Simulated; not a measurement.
A ladder of methods for AsF3 (arsenic trifluoride)

AsF3 has 4 atoms, charge 0, and is taken as a singlet. SMILES: `F[As](F)F`. The coordinates come from a PBE0-D4/def2-TZVP relaxation.

```
atom    x (Å)    y (Å)    z (Å)
   F  -0.4459   0.3956   1.3626
  As  -0.4620  -0.4572  -0.1256
   F   1.2040  -0.8659  -0.1127
   F  -0.2962   0.9276  -1.1243
```

Each level gives the energy change with the As2–F4 bond stretched from 1.715 to 3.431 Å (eV). The values are calculated.

| level | kind | program | value (eV) | less FCI/STO-3G | CPU time (all runs) |
| --- | --- | --- | --- | --- | --- |
| HF/STO-3G (restricted) | Hartree–Fock | unnamed code | 8.55 | +5.95 | 0.63 s |
| SVWN5/STO-3G (restricted) | LDA | unnamed code | 5.27 | +2.67 | 2 s |
| BLYP/STO-3G (restricted) | GGA | unnamed code | 4.66 | +2.06 | 3.2 s |
| PBE/STO-3G (restricted) | GGA | unnamed code | 4.75 | +2.15 | 3.4 s |
| revPBE/STO-3G (restricted) | GGA | unnamed code | 4.54 | +1.94 | 3.5 s |
| r2SCAN0/STO-3G (restricted) | hybrid meta-GGA | unnamed code | 6.00 | +3.40 | 9.1 s |
| CAM-B3LYP/STO-3G (restricted) | range-separated hybrid | unnamed code | 6.35 | +3.75 | 4.1 s |
| B2PLYP/STO-3G (restricted) | double hybrid | unnamed code | 4.33 | +1.73 | 5.4 s |
| FCI/STO-3G | exact in the basis | unnamed code | 2.60 | 0.00 | 19 s |

FCI/STO-3G is exact within its basis and frozen core, so for wave-function methods in that basis the difference is their error; functionals converge differently with the basis, so for them it is only a difference. A spin-restricted reference rises too steeply as a bond breaks; here HF/STO-3G, SVWN5/STO-3G, BLYP/STO-3G, PBE/STO-3G, revPBE/STO-3G, r2SCAN0/STO-3G, CAM-B3LYP/STO-3G, B2PLYP/STO-3G lie well above the multireference or unrestricted value. All-electron rows without a relativistic Hamiltonian named are non-relativistic. The first shape isn't each level's own minimum. The values span 2.60 to 8.55 eV. All rows use very small basis sets, so none should be taken for the real molecule's value. Times are those of the runs behind each value, whatever else they computed, on shared processors: orders of magnitude only.

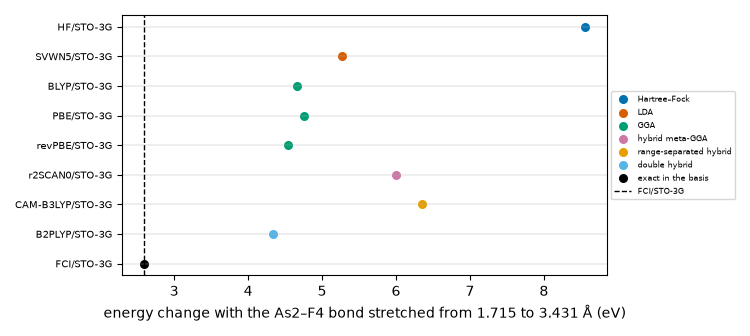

The values of the table, level by level.

Hardware for the timed runs behind this: one thread of Arm Neoverse V2. The hosts were shared, and the program was a development build.
